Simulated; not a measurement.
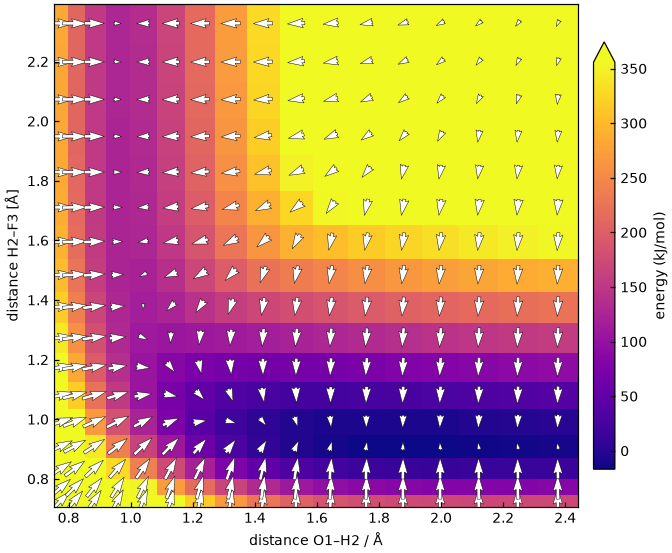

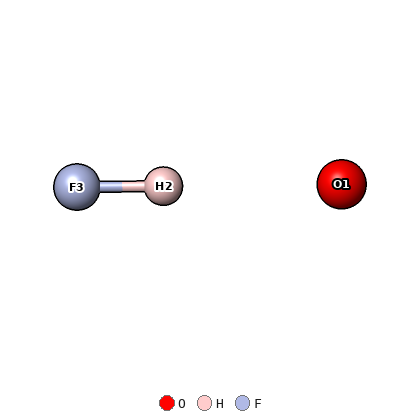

Energy landscape of the system O + HF, spin multiplicity 3. First axis: distance O1–H2. Second axis: distance H2–F3. Nothing is relaxed (the angle O1–H2–F3 is fixed at 180 degrees). The scan uses a 17 × 17 grid. Points are written as (first, second). All energies are given in kJ/mol relative to O far from the relaxed HF (each part in its own basis). In part of the range the unrestricted reference is strongly spin-contaminated. All numbers below come from UKS PBE0-D4/def2-SVPD.

In the figure: one coloured cell a grid point, arrows along the force (downhill), their lengths compressed, one colour for all values above the top of the scale. The second picture is the structure at the lowest point.

What does the map say about the system?

The lowest grid point is at (1.877 Å, 0.910 Å), −17 kJ/mol from O far from the relaxed HF (each part in its own basis). Some other grid points that lie below all their computed neighbours, which need not make them true minima: (0.958 Å, 1.711 Å) (142 kJ/mol higher). The highest grid point, (0.776 Å, 0.728 Å), lies 1120 kJ/mol above the lowest.

Grid values (kJ/mol):

| distance H2–F3 ↓, distance O1–H2 → | 0.776 | 0.883 | 1.040 | 1.223 | 1.426 | 1.644 | 1.877 | 2.121 | 2.376 |
| --- | --- | --- | --- | --- | --- | --- | --- | --- | --- |
| 2.199 | 281 | 151 | 134 | 213 | 328 | 425 | 481 | 508 | 520 |
| 1.949 | 282 | 151 | 133 | 209 | 318 | 403 | 451 | 473 | 480 |
| 1.711 | 286 | 152 | 129 | 198 | 289 | 354 | 381 | 397 | 408 |
| 1.485 | 301 | 159 | 122 | 168 | 223 | 246 | 265 | 279 | 290 |
| 1.274 | 342 | 180 | 110 | 109 | 116 | 126 | 138 | 148 | 156 |
| 1.081 | 418 | 223 | 105 | 49 | 27 | 23 | 27 | 32 | 38 |
| 0.910 | 592 | 340 | 164 | 61 | 8 | −12 | −17 | −15 | −12 |
| 0.772 | 926 | 601 | 350 | 215 | 131 | 96 | 84 | 83 | 85 |

The table holds every second grid line.

Each point was launched as `dft run input.yaml --threads 1 --pin off --max-ram 2560MiB --backend cpu --events-out ev --progress --plain --runs-dir out`. The whole map (289 points run) took 19 min on 1 thread of Arm Neoverse V1, with other jobs on the host.
